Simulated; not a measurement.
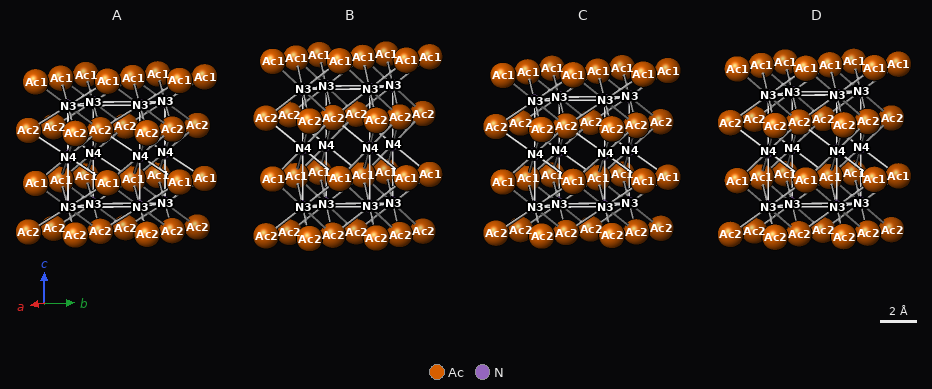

4 geometries from one relaxation of a crystal of AcN (built on the antiNiAs type) (coarse preliminary run), in shuffled order. The picture is a ball-and-stick view of the cell of the calculation, seen from a free direction.

The calculation used DFT PBE, scalar-relativistic, plane waves, PAW. Set-up: plane-wave cutoff 600 eV; k-point mesh 6 × 6 × 4; occupations gaussian; smearing width 0.05 eV; no spin polarisation; cell relaxed at fixed volume; force threshold 0.04 eV/Å; at most 40 steps.

Q: Order the frames from highest to lowest energy.

A: A, C, D, B. They are steps 0, 1, 2, 5, at +336 meV per atom, +179 meV per atom, +52.3 meV per atom relative to the last. Over 4 accepted moves (5 points after the start) the energy falls by 336 meV per atom. All forces vanish by symmetry, so only the cell relaxes. The pressure goes from −5.31 to −6.22 GPa. At 1 point the geometry stayed and the basis and grid were re-selected for the new cell (energy shift of 0.2 meV per atom at most each time). No atom moves by more than 0.005 Å relative to the cell. The drawn cell changes at constant volume: a = b 4.164 → 3.869 Å (−7.1 %), c 5.803 → 6.720 Å (+15.8 %). Near-neighbour distances that change, for instance: Ac1–N3 2.808 → 2.795 Å. Among the angles between lasting bonds that change: N3–Ac1–N4 62.2° → 73.9°, Ac1–N3–Ac2 84.3° → 92.4°, N3–Ac1–N3 95.7° → 87.6°. The space group stays P6_3/mmc (No. 194).

Run time: the PBE fixed-volume relaxation behind this (4 atoms in its input) took 95 s of wall time on 2 threads (processor not recorded). Launch command: `dft run input.yaml --threads 2 --pin off --max-ram 2662MiB --backend cpu --events-out ev --progress --plain --runs-dir out`. The program was a development build.
